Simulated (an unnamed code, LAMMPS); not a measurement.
# A ladder of settings on ionic liquid ethylammonium Br- at 410 K (144 atoms), part 3 of 4

Aim: see how far forces, energy, pressure and gap of ionic liquid ethylammonium Br- at 410 K (144 atoms) move when the settings change, and what each change costs. A setting counts as converged where the r.m.s. difference of forces stays under 1 % of the r.m.s. force.

unnamed code; Kohn-Sham DFT, PBE+D3(BJ), PAW (set soft_2), plane waves.

The cell: 24 C, 12 N, 96 H and 12 Br. The network of contacts between molecules at the start is that of the classical potential that made the cell. The density was typed from a rule of thumb and may lie off the real one at this temperature. Only the Γ point is sampled in the main run, in a cell whose shortest periodic width is 12 Å.

So far. Step 9 (Support functions high): Forces differ from the reference by 6.6 meV/Å r.m.s., 0.60 % of their size, within a tolerance of 1 %; the energy by -3.4 meV/atom and the pressure by -0.039 GPa. It took 3.8 min and 17 cycles; the reference's time can't be set against it, since the two runs asked for unlike analyses. Step 10 (Functional r2SCAN+D3(BJ) (500 eV)): Forces differ from the reference by 154 meV/Å r.m.s., 14 % of their size; the pressure by -1.2 GPa and the gap by +0.49 eV.

### Step 11. Functional HSE06+D3(BJ)

HSE06 mixes in a quarter of exact exchange at short range, which counters self-interaction, at a higher cost. Besides, the parameters of the dispersion term change with the functional.

This step: Kohn-Sham DFT, HSE06+D3(BJ), PAW (set soft_2), plane waves (unnamed code).

Input file input.yaml:

```yaml
crystal:
  lattice:
    - [11.65456, 0.0, 0.0]
    - [0.0, 11.65456, 0.0]
    - [0.0, 0.0, 11.65456]
  atoms:
    [... the 144 atom lines of step 3 ...]
kpoints:
  mp_grid: { grid: [1, 1, 1] }
hamiltonian:
  xc: hse06
  dispersion: d3bj
scf:
  occupations: { method: fixed }
output:
  forces: true
  stress: true
  populations: true
  dos:
    method: { smearing: { sigma: 0.1 } }
    de: 0.1
    projected: { site_lists: { Br: [Br], C: [C], H: [H], "N": ["N"] } }
  eigenvalues: true
```

Command:

```console
dft run input.yaml --threads 4 --pin off --max-ram 15872MiB --backend cpu --events-out ev --progress --plain --runs-dir out
```

Numbers of over 12 decimals in the logs are rounded to 6 here.

The log of the run:

```text
Warning: output.stress: scf.convergence.dr2_threshold = 1e-7 eV (the SCF's general default) is looser than the 1.6e-9 eV advised for a printed stress (1e-10 eV for each atom of the cell: 144, of which 16 are counted). What an SCF threshold leaves in a stress goes as its square root, and in the free energy as the threshold itself, and one threshold admits the most on a small cell: [...]
Warning: output.stress: scf.exx.energy_threshold = 1e-6 eV is looser than the 1.6e-7 eV advised for a stress under a hybrid functional (1e-8 eV for each atom of the cell: 144, of which 16 are counted). Every SCF of the exchange loop can meet its threshold on dr2 while the loop round them stops early: [...]
exact exchange: scf.exx.singularity resolves to wigner_seitz, which cuts the screened interaction at the faces of the exchange supercell's Wigner-Seitz cell, so that each pair interacts once, at the shortest of its separations (the periodic images that this leaves out come, [...]
[...]
davidson cushion auto → on  (no smearing: the cushion is to keep the highest requested band from converging to the state above it; pin scf.eigensolver.cushion to override)
Crystal: 144 atoms, lattice volume = 1583.025 Å³
Basis set: ecut = 420 eV, 31103 PW (Γ), exchange–correlation on 160×160×160 points (8 copies of the dense FFT grid, shifted against one another)
Bands: 312, of which v1, the nominal top of the filled ones, is band 168 counted from 1 (167 counted from 0)
Symmetry: 1 space group operations
[...]
k-points: 1
[...]
SCF iter   1: F=—  HF=-45596.104538 eV  |F-HF|=—  |Δ(HF+E_count)|=         —  Δρ=3.49e-3  dr2=3.92e-1  ethr=1.77e-3  ⟨swp⟩=9.0  Hψ=1751  notcnv=0
[...]
SCF iter   4: F=-45595.979763 eV  HF=-45595.979748 eV  |F-HF|=1.47e-5  |Δ(HF+E_count)|=   1.22e-3  Δρ=2.89e-4  dr2=1.23e-3  ethr=2.21e-6  ⟨swp⟩=4.0  Hψ=863  notcnv=0
SCF 1 stopped early in 4 iterations: F = -45595.979763 eV  dr2 = 1.23e-3
[...]
Exchange kernel: α = 0.2500, screened, ω = 0.2079 Å⁻¹, Wigner–Seitz truncation, v(0) = 969.6308 eV·Å³, q-mesh 1×1×1, nearest image of the exchange supercell L = 11.65 Å, pair-density grid 60×60×60, without the augmentation charges, whose exchange is taken in its separable form (sized by the pseudopotential files, 80×80×80 at the most)
Frozen-core exchange: fock
SCF iter   1: F=—  HF=-45623.279313 eV  |F-HF|=—  |Δ(HF+E_count)|=         —  Δρ=4.54e-3  dr2=2.14e-1  ethr=3.65e-6  ⟨swp⟩=9.0  Hψ=1744  notcnv=0
[...]
SCF iter   5: F=—  HF=-45623.270233 eV  |F-HF|=—  |Δ(HF+E_count)|=   5.08e-4  Δρ=7.20e-5  dr2=1.08e-4  ethr=1.04e-7  ⟨swp⟩=6.0  Hψ=929  notcnv=0
SCF iter   6: F=-45623.270200 eV  HF=-45623.270204 eV  |F-HF|=3.37e-6  |Δ(HF+E_count)|=   2.91e-5  Δρ=2.09e-5  dr2=1.56e-5  ethr=2.93e-8  ⟨swp⟩=3.0  Hψ=859  notcnv=0
SCF 2 stopped early in 6 iterations: F = -45623.270200 eV  dr2 = 1.56e-5
  Residual-converged pass: ⟨swp⟩=4.0  Hψ=773  notcnv=0  max |occ|·‖R‖ = 5.6e-6 eV (tolerance 6.7e-6 eV)  dr2=1.57e-5  dr2_onsite=1.86e-7  max |Δocc| = 0.0e0
hybrid outer 1: dexx = +7.215e-2 eV, tail = 7.18e-5 eV
[...]
Frozen-core exchange: fock
SCF iter   1: F=—  HF=-45623.270939 eV  |F-HF|=—  |Δ(HF+E_count)|=         —  Δρ=1.67e-5  dr2=3.26e-6  ethr=1.07e-7  ⟨swp⟩=7.0  Hψ=879  notcnv=0
[...]
SCF iter   4: F=-45623.270939 eV  HF=-45623.270939 eV  |F-HF|=3.70e-9  |Δ(HF+E_count)|=   3.10e-8  Δρ=7.78e-7  dr2=6.40e-9  ethr=4.48e-11  ⟨swp⟩=4.0  Hψ=879  notcnv=0
SCF 3 converged in 4 iterations: F = -45623.270939 eV  dr2 = 6.40e-9
[...]
hybrid outer 2: dexx = +9.541e-7 eV, tail = 2.05e-8 eV, Δε = 1.82e-3 eV (about 3.12e-5 eV left of the loop's levels), ΔF = 2.23e-3 eV/Å (tail 3.55e-4)
hybrid SCF converged: 2 outer / 10 inner (+4 warm-up), last move |dexx| = 9.54e-7 eV, tail = 2.05e-8 eV
[...]
Free energy (F): -45623.270939 eV
Frozen-core exchange: fock
[...]
Internal energy: -45623.270939 eV  (E = F + TS)
E sigma→0 (E₀):  -45623.270939 eV
Fermi energy:    -0.676038 eV
[...]
Σ components = -45623.270939   (vs F -45623.270939, Δ=0.00e0)
--- Forces (eV/Å), atoms counted from 1 ---
  atom   1  C     -0.66719109     0.11137890    -0.03081816
  atom   2  C      0.00898647     0.42421582    -0.24614923
  atom   3  N     -0.86717970    -0.31460038    -0.60817351
  atom   4  H      0.09178329     0.11137617     0.33679410
[...]
atom 144  Br    -0.13795842    -0.00613775     0.03711172
  max |Σ_I F_I| component: 1.65e-4 eV/Å
--- Stress (GPa, compression-positive) ---
        0.825621      -0.679834      -0.209550
       -0.679833       0.952978      -0.618097
       -0.209550      -0.618097       0.002730
  P = ⅓ Tr σ = 0.5938 GPa (5.938 kbar)
--- Band table (eV) ---
[...]
--- Löwdin populations: 144 sites ---
  site symbol       q [e]
     0      C      4.4567
     1      C      4.1207
     2      N      5.3488
[...]
143     Br      7.7177
  spilling = 0.012549 (of n_electrons = 336.000000)
```

Elapsed: 4 min, on 4 threads of Arm Neoverse V1, shared host; peak memory 4 GiB.

The program notes that the exchange threshold is loose for the stress and the SCF threshold is loose for the stress.

Forces differ from the reference by 164 meV/Å r.m.s., 15 % of their size; the pressure by -1.5 GPa and the gap by +1.2 eV. It took 4 min and 14 cycles; the reference's time can't be set against it, since the two runs asked for unlike analyses.

Numbers from this run:

| Property | Result |
| --- | --- |
| free energy | -45623.2709 eV |
| free energy per atom | -316.8283 eV/atom |
| SCF cycles | 14 |
| pressure | 0.5938 GPa |
| r.m.s. force component | 1.097 eV/Å |
| longest force | 5.975 eV/Å |
| Fermi energy | -0.676 eV |
| gap (highest filled to lowest empty level) | 4.789 eV |
| spilling of the projection | 0.01255 |

Length of the force by element:

| element | coordination | atoms | mean length of the force (eV/Å) | spread | least | most |
| --- | --- | --- | --- | --- | --- | --- |
| Br | all | 12 | 0.206 | 0.100 | 0.0872 | 0.451 |
| C | all | 24 | 2.52 | 1.18 | 0.490 | 4.92 |
| H | all | 96 | 1.34 | 0.681 | 0.154 | 3.42 |
| N | all | 12 | 2.75 | 1.45 | 0.744 | 5.97 |

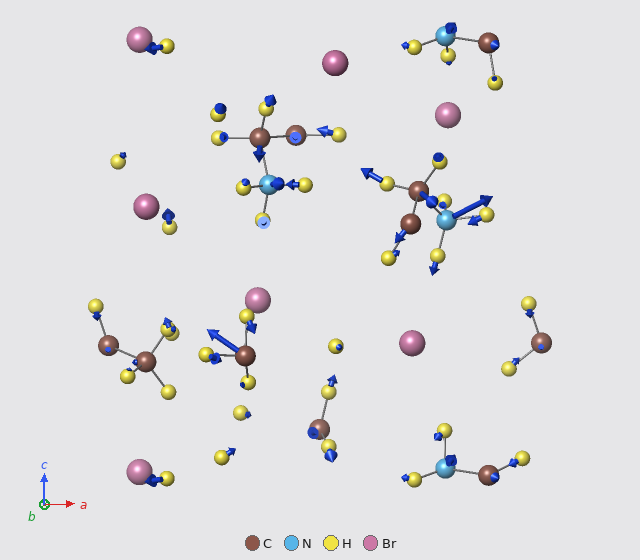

Forces as arrows; the longest in the cell is 5.97 eV/Å. Drawn is a slice 4 Å thick, seen along the normal of the ac plane. Bonds to atoms that aren't drawn are left out.

Löwdin charges by element (they lack the spilled electrons, 0.029 e an atom on average):

| element | coordination | atoms | mean charge (e) | spread | least | most |
| --- | --- | --- | --- | --- | --- | --- |
| Br | all | 12 | -0.737 | 0.0219 | -0.770 | -0.700 |
| C | all | 24 | -0.297 | 0.160 | -0.493 | -0.101 |
| H | all | 96 | 0.253 | 0.0741 | 0.144 | 0.373 |
| N | all | 12 | -0.341 | 0.0126 | -0.361 | -0.319 |

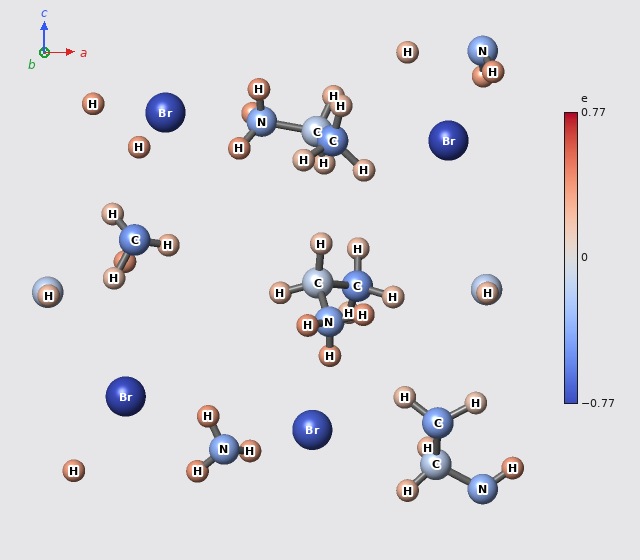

Atoms coloured by Löwdin charge. Drawn is a slice 4 Å thick, seen along the normal of the ac plane. Bonds to atoms that aren't drawn are left out.

States in the cell by windows of 1 eV, zero at the Fermi level; the larger projections on atomic orbitals stand beside the total:

| from (eV) | to (eV) | total | C p | H s | Br p | N p | Br s |
| --- | --- | --- | --- | --- | --- | --- | --- |
| -14 | -13 | 20.8 | 0.1 | 0.7 | 0.0 | 0.2 | 19.5 |
| -13 | -12 | 13.3 | 2.0 | 3.7 | 0.0 | 2.7 | 0.5 |
| -12 | -11 | 10.9 | 1.7 | 3.2 | 0.0 | 2.2 | 0.2 |
| -11 | -10 | 17.8 | 2.3 | 4.4 | 0.0 | 10.2 | 0.2 |
| -10 | -9 | 26.1 | 3.6 | 6.5 | 0.1 | 14.6 | 0.2 |
| -9 | -8 | 9.7 | 2.9 | 2.2 | 0.0 | 4.0 | 0.1 |
| -8 | -7 | 17.4 | 7.3 | 3.7 | 0.0 | 5.4 | 0.0 |
| -7 | -6 | 22.2 | 11.7 | 7.1 | 0.1 | 2.9 | 0.0 |
| -6 | -5 | 15.9 | 9.6 | 4.7 | 0.1 | 1.1 | 0.0 |
| -5 | -4 | 39.1 | 23.1 | 13.0 | 0.3 | 2.0 | 0.0 |
| -4 | -3 | 19.2 | 10.1 | 8.2 | 0.2 | 0.5 | 0.0 |
| -3 | -2 | 0.6 | 0.3 | 0.3 | 0.0 | 0.0 | 0.0 |
| -2 | -1 | 18.4 | 0.2 | 0.4 | 17.3 | 0.3 | 0.0 |
| -1 | 0 | 52.1 | 0.5 | 0.7 | 49.7 | 0.6 | 0.0 |
| 0 | 1 | 1.4 | 0.0 | 0.0 | 1.4 | 0.0 | 0.0 |
| 1 | 4 | 0.0 | 0.0 | 0.0 | 0.0 | 0.0 | 0.0 |
| 4 | 5 | 2.0 | 0.1 | 1.0 | 0.0 | 0.0 | 0.0 |

With fixed occupations the program's Fermi level is the highest filled level; weight inside the gap is the broadening of levels at its edges.

Between -23 and -14 eV lie 51 more states.

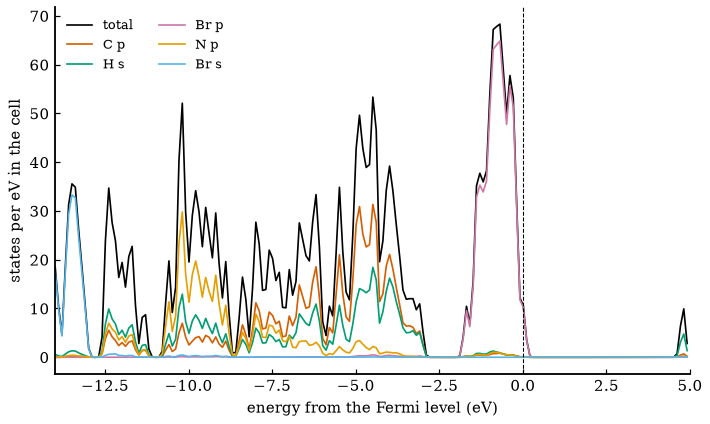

Total and projected density of states, with the broadening of the input.

The levels nearest the highest filled one (over half full), pooled over k-points and spins:

| level less the highest filled one (eV) | occupation |
| --- | --- |
| -0.340 | 2 |
| -0.293 | 2 |
| -0.269 | 2 |
| -0.231 | 2 |
| -0.194 | 2 |
| 0 | 2 |
| 4.79 | 0 |
| 5.63 | 0 |
| 5.72 | 0 |
| 5.77 | 0 |
| 5.96 | 0 |
| 6.00 | 0 |

### Step 12. Other settings

LDA has no gradient correction and tends to overbind. Changed here: accuracy = "high", hamiltonian.xc = "lda" and scf.initial_density.chi_scale = 0.1.

This step: Kohn-Sham DFT, LDA+D3(BJ), PAW (set soft_2), plane waves (unnamed code).

input.yaml, as its differences from that of step 11:

```diff
@@ -10,3 +10,3 @@
 hamiltonian:
-  xc: hse06
+  xc: lda
   dispersion: d3bj
@@ -14,2 +14,3 @@
   occupations: { method: fixed }
+  initial_density: { chi_scale: 0.1 }
 output:
@@ -23 +24,2 @@
   eigenvalues: true
+accuracy: high
```

The log of the run:

```text
[...]
Crystal: 144 atoms, lattice volume = 1583.025 Å³
Basis set: ecut = 420 eV, 31103 PW (Γ)
Bands: 312, of which v1, the nominal top of the filled ones, is band 168 counted from 1 (167 counted from 0)
Symmetry: 1 space group operations
[...]
k-points: 1
[...]
SCF iter   1: F=—  HF=-44246.915802 eV  |F-HF|=—  |Δ(HF+E_count)|=         —  Δρ=9.96e-2  dr2=1.71e2  ethr=3.10e-3  ⟨swp⟩=5.0  Hψ=1126  notcnv=0  defer=137
[...]
SCF iter  11: F=-44185.752824 eV  HF=-44185.752824 eV  |F-HF|=4.55e-9  |Δ(HF+E_count)|=   5.74e-8  Δρ=9.42e-7  dr2=1.60e-8  ethr=2.98e-11  ⟨swp⟩=4.0  Hψ=731  notcnv=0
SCF iter  12: F=-44185.752824 eV  HF=-44185.752824 eV  |F-HF|=9.31e-10  |Δ(HF+E_count)|=   8.75e-9  Δρ=2.57e-7  dr2=1.37e-9  ethr=1.00e-12  ⟨swp⟩=4.0  Hψ=906  notcnv=0
SCF 1 converged in 12 iterations: F = -44185.752824 eV  dr2 = 1.37e-9
[...]
SCF converged after 12 iterations
Free energy (F): -44185.752824 eV
[...]
Internal energy: -44185.752824 eV  (E = F + TS)
E sigma→0 (E₀):  -44185.752824 eV
Fermi energy:    -0.179232 eV
[...]
Σ components = -44185.752824   (vs F -44185.752824, Δ=0.00e0)
--- Forces (eV/Å), atoms counted from 1 ---
  atom   1  C     -1.00251932     0.49110088     0.12007070
  atom   2  C      0.63995758     0.45434150    -0.42420599
  atom   3  N     -1.31266632    -0.83000699    -0.34468592
  atom   4  H     -0.11913268    -0.25802555     0.18536065
[...]
atom 144  Br    -0.08054559    -0.10084319    -0.02066974
  max |Σ_I F_I| component: 3.75e-5 eV/Å
--- Stress (GPa, compression-positive) ---
        0.374603      -0.663383      -0.026968
       -0.663383       0.512248      -0.629203
       -0.026968      -0.629203       0.013318
  P = ⅓ Tr σ = 0.3001 GPa (3.001 kbar)
--- Band table (eV) ---
[...]
--- Löwdin populations: 144 sites ---
  site symbol       q [e]
     0      C      4.4970
     1      C      4.1576
     2      N      5.3564
[...]
143     Br      7.6723
  spilling = 0.010883 (of n_electrons = 336.000000)
```

The job ended after 22 s (4 threads; peak memory 1.7 GiB).

Forces differ from the reference by 242 meV/Å r.m.s., 22 % of their size; the pressure by -1.8 GPa and the gap by -0.23 eV.

### Step 13. Cost against change

Each row is set against the plane-wave reference (Kohn-Sham DFT, PBE+D3(BJ), PAW (set soft_2), plane waves; r.m.s. force component 1.08 eV/Å). Energies are set beside the reference only for runs with its functional, potentials and electron count. The program adds a Pulay correction for the finite basis to its stress, so pressure follows the cutoff otherwise than in a code without one. Times are for 4 threads of Arm Neoverse V1, shared host. The reference's time includes ELF and grids, which some other runs skip.

| run | Δ force, r.m.s. (meV/Å) | share of r.m.s. force (%) | Δ energy (meV/atom) | Δ pressure (GPa) | Δ gap (eV) | cycles | time | host memory (GiB) |
| --- | --- | --- | --- | --- | --- | --- | --- | --- |
| reference | - | - | - | - | - | 9 | 19 s | 1.7 |
| support functions low | 6.98 | 0.644 | -3.33 | -0.0303 | -5.0e-4 | 11 | 78 s | 2.1 |
| JTH PAW set (1320 eV) | 8.90 | 0.821 | - | -0.0253 | 0.0013 | 11 | 2.8 min | 13 |
| cutoff 600 eV | 5.56 | 0.512 | -2.74 | -0.0307 | -2.0e-4 | 9 | 29 s | 2.7 |
| k-mesh 2×2×2 | 3.12 | 0.287 | 0.0524 | -8.0e-4 | -0.0052 | 9 | 2.7 min | 9.5 |
| dispersion D4 | 6.30 | 0.581 | - | 0.126 | 0 | 9 | 21 s | 1.7 |
| support functions high | 6.56 | 0.605 | -3.37 | -0.039 | -4.0e-4 | 17 | 3.8 min | 4.5 |
| functional r2SCAN+D3(BJ) (500 eV) | 154 | 14.2 | - | -1.23 | 0.488 | 9 | 56 s | 4.1 |
| functional HSE06+D3(BJ) | 164 | 15.2 | - | -1.50 | 1.17 | 14 | 4 min | 4.0 |
| accuracy = "high", hamiltonian.xc = "lda" and scf.initial_density.chi_scale = 0.1 | 242 | 22.4 | - | -1.79 | -0.232 | 12 | 22 s | 1.7 |

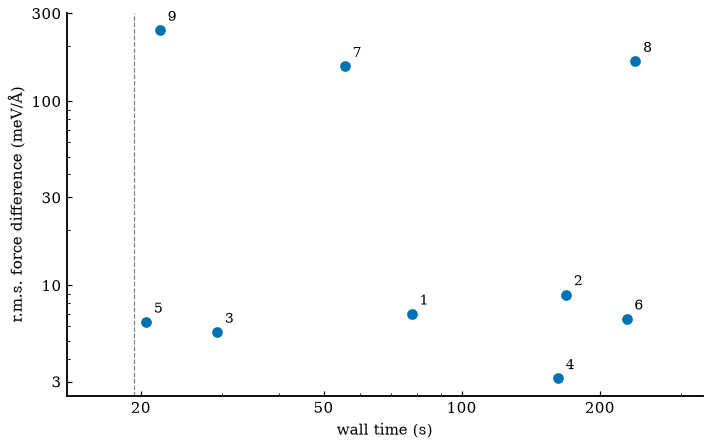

Force difference from the reference against wall time; the dashed line marks the reference's time. Points: 1 support functions low; 2 JTH PAW set (1320 eV); 3 cutoff 600 eV; 4 k-mesh 2×2×2; 5 dispersion D4; 6 support functions high; 7 functional r2SCAN+D3(BJ) (500 eV); 8 functional HSE06+D3(BJ); 9 accuracy = "high", hamiltonian.xc = "lda" and scf.initial_density.chi_scale = 0.1.

[end of part 3 of 4]

[Logs are printed without paths, hosts, clocks, repeated set-up lines and the standing remarks that a program may print on its own settings, such as how far it seeks lower states.]

[Hosts, paths, dates, database ids (printed as entryN), source tags and the programs' standing remarks are cut or masked in the printed files.]
